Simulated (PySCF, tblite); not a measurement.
# Si3H7F: metal-cation adducts, part 3 of 3

tblite 0.8.0 and PySCF 2.14.0. Atoms count from 0.

### Step 14. Optimising the geometry at B3LYP/6-31G*

This step treats FH7LiSi3+, `F[SiH]([SiH3])[SiH3].[Li+]`.

The job: settings as JSON, then the geometry in Å.

```
{"job": {"xc": "B3LYP", "basis": "6-31G*", "grid": 1, "kind": "geom"}, "charge": 1, "multiplicity": 1}
F     -0.017893    -2.087662    -0.794491
Si     0.188894     0.080790    -0.624723
Si    -2.114228     0.434004    -0.321934
Si     2.061401    -0.063373     0.787636
H      0.564176     0.082731    -2.046662
H     -2.885700    -0.109772    -1.447256
H     -2.345070     1.875533    -0.201810
H     -2.519902    -0.251177     0.912312
H      3.161270    -0.780048     0.129439
H      2.486391     1.294436     1.136178
H      1.657647    -0.800320     1.992598
Li    -0.150698    -3.669220    -1.009195
```

Log:

```text
step   0  E = -979.88538098  max force = 0.052599
step   1  E = -979.89936408  max force = 0.051203
step   2  E = -979.90559111  max force = 0.040048
step   3  E = -979.91232653  max force = 0.026287
step   4  E = -979.91466555  max force = 0.015547
step   5  E = -979.90912173  max force = 0.061230
step   6  E = -979.91519368  max force = 0.019060
step   7  E = -979.91645342  max force = 0.002723
step   8  E = -979.91680446  max force = 0.002277
step   9  E = -979.91715137  max force = 0.000639
step  10  E = -979.91717913  max force = 0.000407
step  11  E = -979.91719869  max force = 0.000812
step  12  E = -979.91723519  max force = 0.000724
step  13  E = -979.91730418  max force = 0.001261
step  14  E = -979.91733174  max force = 0.000889
step  15  E = -979.91736409  max force = 0.000438
step  16  E = -979.91737124  max force = 0.000457
step  17  E = -979.91738307  max force = 0.000796
step  18  E = -979.91738456  max force = 0.000997
step  19  E = -979.91740440  max force = 0.000734
step  20  E = -979.91741948  max force = 0.000512
step  21  E = -979.91742706  max force = 0.000320
optimisation converged
```

Run time: 3.9 min. Hardware: 1 thread of Intel Xeon at 2.50GHz, shared host.

The steps of the relaxation: (the energy doesn't fall at every step)

```
step  energy from step 0 (eV)  largest force component (eV/Å)
   0                   0.0000                          2.7048
   1                  -0.3805                          2.6330
   2                  -0.5499                          2.0594
   3                  -0.7332                          1.3517
   4                  -0.7969                          0.7995
   5                  -0.6460                          3.1486
   6                  -0.8112                          0.9801
   7                  -0.8455                          0.1400
   8                  -0.8551                          0.1171
   9                  -0.8645                          0.0329
  10                  -0.8653                          0.0209
  11                  -0.8658                          0.0418
  12                  -0.8668                          0.0372
  13                  -0.8687                          0.0648
  14                  -0.8694                          0.0457
  15                  -0.8703                          0.0225
  16                  -0.8705                          0.0235
  17                  -0.8708                          0.0409
  18                  -0.8709                          0.0513
  19                  -0.8714                          0.0377
  20                  -0.8718                          0.0263
  21                  -0.8720                          0.0165
```

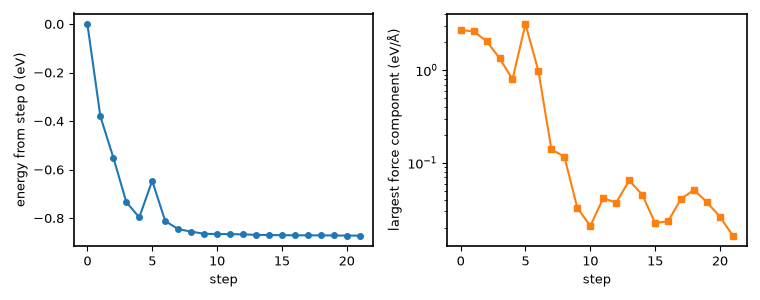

Energy and force, step by step.

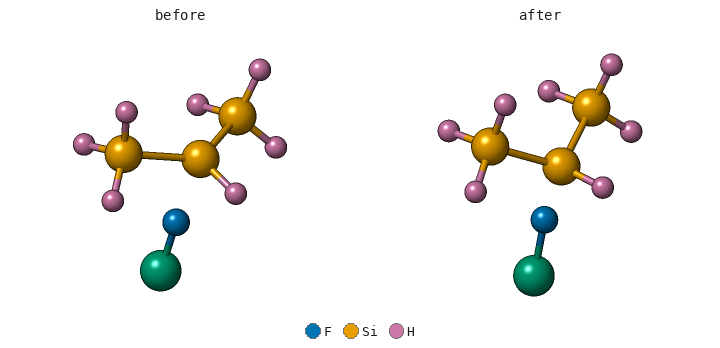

Before and after, at one scale.

Close pairs (by a distance rule), those that changed most:

```
   bond  before (Å)  after (Å)  change (Å)
 F0–Si1       2.185      1.758      -0.427
F0–Li11       1.602      1.713      +0.112
 Si2–H6       1.465      1.483      +0.018
 Si3–H9       1.465      1.483      +0.018
 Si3–H8       1.469      1.485      +0.016
 Si1–H4       1.471      1.487      +0.016
 Si2–H5       1.469      1.485      +0.016
 Si2–H7       1.469      1.484      +0.015
```

The end geometry stands in the next job.

```
                         at the end point                value
  point group (found at 0.08 Å tolerance)                   Cs
rotational constants (GHz, main isotopes)  2.370, 1.734, 1.096
```

### Step 15. Single point (FH₇LiSi₃+): PBE0-D3(BJ)/def2-TZVP

Geometry: B3LYP/6-31G*.

The job: settings as JSON, then the geometry in Å.

```
{"job": {"kind": "sp", "xc": "PBE0", "basis": "def2-TZVP", "d3": "d3bj", "grid": 2}, "charge": 1, "multiplicity": 1}
F     -0.013215    -2.062261    -0.862725
Si     0.116417    -0.326198    -0.620383
Si    -2.035795     0.396061     0.025026
Si     1.929299    -0.036153     0.864213
H      0.455102     0.106090    -2.002187
H     -3.016590    -0.073946    -0.985892
H     -1.980029     1.877456     0.068547
H     -2.353522    -0.164808     1.361329
H      3.118206    -0.720240     0.295426
H      2.153963     1.425454     0.974583
H      1.569669    -0.621330     2.179515
Li    -0.095700    -3.714085    -1.309788
```

Log:

```text
coarse grid: 11376 points
cycle   1  E = -979.4494511311  dE = -2.821e-02  |g| = 5.692e-01  |ddm| = 2.390e+00
cycle   2  E = -979.3824330352  dE =  6.702e-02  |g| = 8.888e-01  |ddm| = 6.219e-01
cycle   3  E = -979.5013224601  dE = -1.189e-01  |g| = 5.614e-02  |ddm| = 3.795e-01
cycle   4  E = -979.5018984665  dE = -5.760e-04  |g| = 2.034e-02  |ddm| = 6.088e-02
cycle   5  E = -979.5020153057  dE = -1.168e-04  |g| = 3.370e-03  |ddm| = 2.084e-02
cycle   6  E = -979.5020179252  dE = -2.620e-06  |g| = 5.560e-04  |ddm| = 3.075e-03
final grid: 95840 points
cycle   7  E = -979.5014974024  dE = -3.362e-04  |g| = 6.914e-03  |ddm| = 2.908e-02
cycle   8  E = -979.5014918994  dE =  5.503e-06  |g| = 9.181e-03  |ddm| = 6.011e-03
cycle   9  E = -979.5015035524  dE = -1.165e-05  |g| = 7.523e-04  |ddm| = 3.819e-03
cycle  10  E = -979.5015036397  dE = -8.730e-08  |g| = 1.299e-04  |ddm| = 4.170e-04
cycle  11  E = -979.5015036437  dE = -3.969e-09  |g| = 3.044e-05  |ddm| = 1.222e-04
converged SCF energy = -979.5015036437
```

Run time: 20 s. Hardware: 1 thread of Intel Xeon at 2.50GHz, shared host; peak memory 0.64 GiB.

### Step 16. Single point (Li+): PBE0-D3(BJ)/def2-TZVP

Geometry: atom.

The job: settings as JSON, then the geometry in Å.

```
{"job": {"kind": "sp", "xc": "PBE0", "basis": "def2-TZVP", "d3": "d3bj", "grid": 2}, "charge": 1, "multiplicity": 1}
Li     0.000000     0.000000     0.000000
```

Log:

```text
coarse grid: 1080 points
cycle   1  E = -7.2619347283  dE =  1.813e-01  |g| = 2.682e-02  |ddm| = 6.530e-01
cycle   2  E = -7.2620187099  dE = -8.398e-05  |g| = 4.419e-03  |ddm| = 1.178e-02
cycle   3  E = -7.2620201147  dE = -1.405e-06  |g| = 9.522e-05  |ddm| = 1.376e-03
final grid: 10848 points
cycle   4  E = -7.2623986702  dE = -3.257e-08  |g| = 8.416e-05  |ddm| = 1.620e-04
cycle   5  E = -7.2623986708  dE = -5.905e-10  |g| = 1.264e-05  |ddm| = 3.258e-05
converged SCF energy = -7.2623986708
```

It took 0.13 s on 1 thread of Intel Xeon at 2.50GHz, shared host.

### Step 17. Metal-cation adducts: PBE0-D3(BJ)/def2-TZVP

This step combines the energies above: geometries from B3LYP/6-31G*, zero-point and thermal terms from GFN2-xTB.

The job: settings as JSON, then the geometry in Å.

```
{"job": {"kind": "mc", "partners": ["Ag+", "Al+", "Li+"], "geom": {"xc": "B3LYP", "basis": "6-31G*", "grid": 1}, "level": {"xc": "PBE0", "basis": "def2-TZVP", "d3": "d3bj"}}, "charge": 0, "multiplicity": 1}
F     -0.024899    -2.104243    -0.959647
Si     0.138741    -0.492066    -0.765644
Si    -1.951045     0.434813    -0.202873
Si     1.844427    -0.056088     0.799688
H      0.557292     0.081011    -2.082794
H     -2.972086     0.092257    -1.231194
H     -1.812380     1.917981    -0.145259
H     -2.425580    -0.047756     1.123433
H      3.139888    -0.637590     0.351299
H      2.003216     1.421401     0.918890
H      1.512247    -0.605315     2.142818
```

Output (the driver's rows laid out field by field):

```text
metal-cation adducts, PBE0-D3(BJ)/def2-TZVP // B3LYP/6-31G*

row 1
  formula                 AlFH7Si3
  charge                  1
  multiplicity            1
  smiles                  F[SiH]([SiH3])[SiH3].[Al+]
  kept                    yes
  pieces                  1
  point_group             Cs
  partner                 Al+
  start_atom              0
  bound_to                0 F 1.895
  nearest                 0 F 1.895
  parent_bonds_kept       yes
  faults                  thermal_terms_from_another_structure
  electronic              129.43
  enthalpy                131.93
  free_energy             106.2
  partner_charge          0.769

row 2
  formula                 FH7LiSi3
  charge                  1
  multiplicity            1
  smiles                  F[SiH]([SiH3])[SiH3].[Li+]
  kept                    yes
  pieces                  1
  point_group             Cs
  partner                 Li+
  start_atom              0
  bound_to                0 F 1.713
  nearest                 0 F 1.713
  parent_bonds_kept       yes
  faults                  thermal_terms_from_another_structure
  electronic              138.13
  enthalpy                139.87
  free_energy             113.47
  partner_charge          0.948
```

It took 12 min on 1 thread of Intel Xeon at 2.50GHz, shared host.

Some single points behind these values are not shown above.

Energy given off on binding (kJ/mol, gas phase, 298 K for the thermal columns):

```
partner  nearest atom  electronic  enthalpy  free energy
    Al+    F0, 1.90 Å       129.4     131.9        106.2
    Li+    F0, 1.71 Å       138.1     139.9        113.5
```

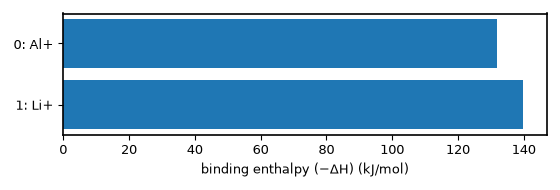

Energy given off on binding, as enthalpies.

The driver flags rows whose values are rough: thermal terms taken from another structure (Al+, Li+).

### Step 18. Outcome

What follows sums up all 3 parts.

| quantity | value |
| --- | --- |
| strongest single infrared mode (GFN2-xTB) | 774 cm⁻¹, 831 km/mol |
| zero-point energy (GFN2-xTB) | 36.5 kcal/mol |
| rotational constants (main isotopes) | 3.88, 1.85, 1.37 GHz |
| binding enthalpy (−ΔH), Al+ (PBE0-D3(BJ)/def2-TZVP) | 131.9 kJ/mol |
| binding enthalpy (−ΔH), Li+ (PBE0-D3(BJ)/def2-TZVP) | 139.9 kJ/mol |

The lowest mode is slightly imaginary (19i cm⁻¹), a soft motion within the noise of the Hessian, so the minimum is not strictly shown. The strongest single mode, at 774 cm⁻¹, has its largest shares on H7, H10, H8 and H6 (the list is cut at 4 atoms). GFN2-xTB is a fitted tight-binding method: band positions and strengths are rough. Its intensities can rank the bands wrongly. Over 8 steps the energy fell by 0.246 eV; of the close pairs, Si1–Si3 changed most, 2.316 to 2.356 Å (B3LYP/6-31G*). At PBE0-D3(BJ)/def2-TZVP the binding enthalpy (−ΔH) runs from 131.9 kJ/mol (Al+) to 139.9 kJ/mol (Li+). The driver flags rows whose values are rough: thermal terms taken from another structure (Al+, Li+).
